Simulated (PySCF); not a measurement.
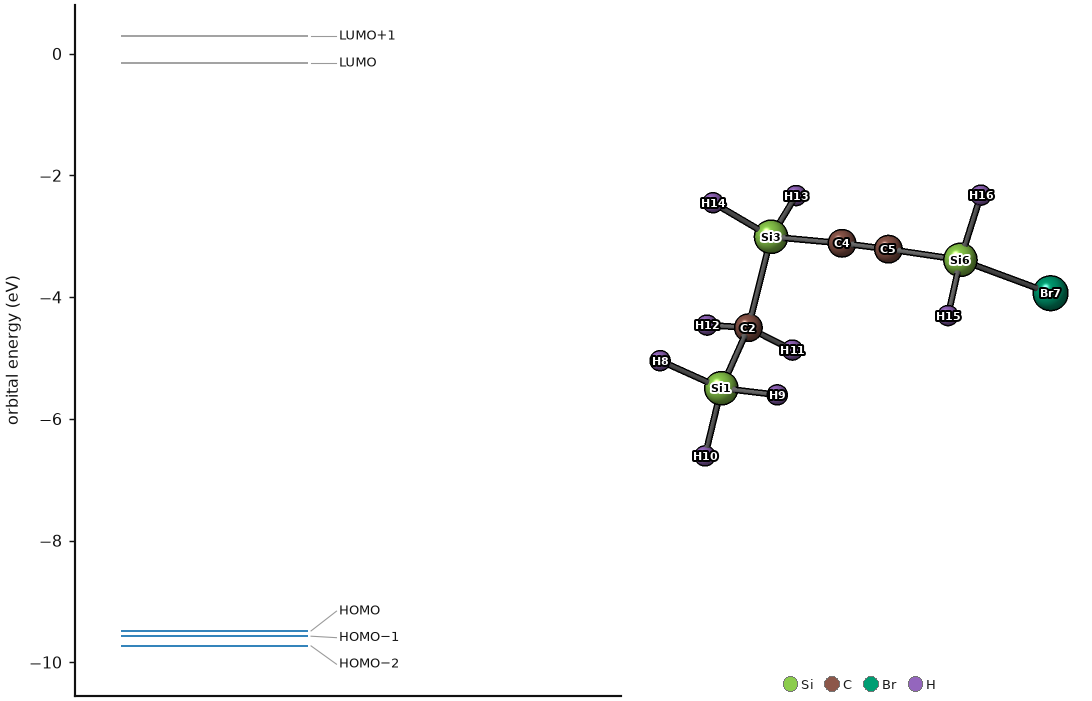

C₃H₉BrSi₃, SMILES [SiH3]C[SiH2]C#C[SiH2]Br. Kohn-Sham orbital energies near the frontier, CAM-B3LYP/def2-SVPD with PySCF 2.14.0, at a GFN2-xTB geometry (no frequency check), isolated molecule; empty levels in grey, levels within 0.03 eV side by side.

### Where do the frontier orbitals lie?

HOMO at −9.49 eV, LUMO at −0.16 eV, 9.33 eV apart.

### On which atoms do HOMO and LUMO mostly sit?

HOMO: Br7 44 %, C5 23 %, C4 22 %. LUMO: Si6 23 %, C5 20 %, C4 19 % (Löwdin shares).

### List the levels with the atoms that carry most of them (a dash for levels above zero or within 0.03 eV of another, where shares mean little).

```tsv
orbital	energy (eV)	Löwdin shares
LUMO+1	0.29	–
LUMO	−0.16	Si6 23 %, C5 20 %, C4 19 %
HOMO	−9.49	Br7 44 %, C5 23 %, C4 22 %
HOMO−1	−9.57	Br7 33 %, C5 18 %, C4 18 %
HOMO−2	−9.73	Br7 49 %, C5 15 %, C4 14 %
```

Note: the tight-binding geometry is rougher than a DFT one and adds to the error; spin-orbit coupling is left out, and with Br it can shift these levels and split any degenerate set; one conformer of a flexible molecule; empty levels above zero depend strongly on the basis.

The TDDFT CAM-B3LYP/def2-SVPD run behind this (16 atoms in its input) took 67 s (wall time) on one thread of Arm Neoverse V2, with a peak memory of 1.2 GiB. The host was shared with other jobs, which can slow a run.
